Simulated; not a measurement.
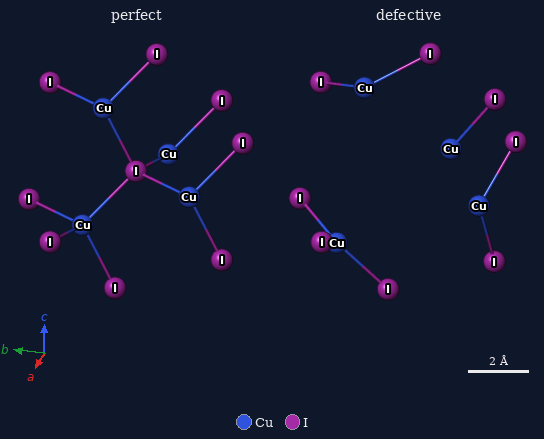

Left: perfect CuI. Right: the same region with one point defect, after relaxing the atoms in a supercell of 64 sites. A ball-and-stick model of the atoms within 4.6 Å of one point, in a slice 5.0 Å thick across the line of sight, seen from a free direction.

Level of theory: DFT, PBEsol, PAW, plane waves. Set-up: plane-wave cutoff 420 eV; k-point mesh 1 × 1 × 1; mesh shifted by (0.25, 0.25, 0.25); no spin polarisation. Fermi-Dirac smearing of 0.01 eV. A uniform background neutralises the charged cell. The axes drawn are those of the host's conventional cell.

Which defect is it?

An iodine atom is taken out (a vacancy).

The charge state of the cell is +1.

How does the lattice respond?

Around the empty I site the host had 4 Cu at 2.57 Å; after relaxation the nearest atoms are 4 Cu at 3.42 to 3.43 Å. Of the host's atoms, a copper atom moves furthest from its site, by 0.85 Å.

Limits of the set-up: the cell is charged, on a uniform background, and energies carry no finite-size correction.

Time and hardware: the PBEsol relaxation behind this (63 atoms in its input) needed 9.3 s of wall time on one NVIDIA GB200 GPU, with 8 threads of Arm Neoverse V2. The machine was shared with other jobs. The program was a development build.
